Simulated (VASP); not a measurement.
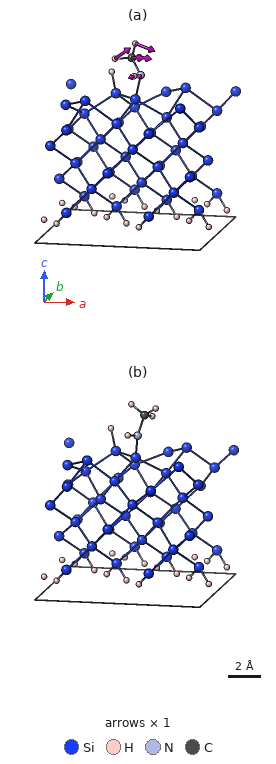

The structure of a slab of composition Si₄₈H₂₁CN before (top) and after (bottom) a relaxation, at one scale. The purple arrows give the displacements, at their true length.

The picture is a ball-and-stick view of the cell of the calculation, outlined in the plane, without the vacuum (origin shifted), seen slightly off an axis.

The run lets the atoms move in a fixed cell. 24 atoms are held fixed.

Theory: Kohn-Sham DFT of a periodic cell, PBE with D3(BJ), VASP PAW PBE potentials, recommended (VASP).

Input
```
SYSTEM = Si48H21CN
  ALGO = Normal
  EDIFF = 1E-6
  EDIFFG = -0.03
  ENCUT = 400
  GGA = PE
  IBRION = 2
  ISIF = 2
  ISMEAR = 0
  ISYM = 0
  IVDW = 12
  LASPH = .True.
  LCHARG = .False.
  LREAL = Auto
  LWAVE = .False.
  NCORE = 4
  NELM = 80
  NSW = 120
  PREC = Accurate
  SIGMA = 0.05
```

Launched with:
```bash
cat potpaw_PBE.64/Si/POTCAR potpaw_PBE.64/H/POTCAR potpaw_PBE.64/N/POTCAR potpaw_PBE.64/C/POTCAR > POTCAR
mpirun -np 8 vasp_gam > vasp.out
```

Describe what moved and what it gained.

The relaxation stopped without meeting its thresholds, so the last structure isn't shown to be converged. After 119 geometry steps the energy has fallen by 2.283 eV per cell of the calculation. The largest force component goes from 2.1 to 0.31 eV/Å. The atom that moves furthest is an H atom (1.59 Å at 77° to the normal (−c side)). By element the largest moves are H 1.59 Å, C 0.99 Å, N 0.39 Å, Si 0.31 Å. The cell doesn't change. Among the contacts that change: Si–Si 2.605 → 2.374 Å, Si–Si 2.320 → 2.436 Å, N–Si 1.820 → 1.733 Å, H–Si 1.420 → 1.504 Å. Among the angles between lasting bonds that change: Si–N–C 110.2° → 126.6°, Si–Si–Si 100.2° → 109.8°, Si–Si–Si 109.5° → 100.0°.

The PBE+D3(BJ) relaxation behind this (71 atoms in its input) lasted 65 min of wall time on 8 MPI ranks of Intel Xeon Platinum 8559C (Emerald Rapids). The host was shared, so the time is rough.
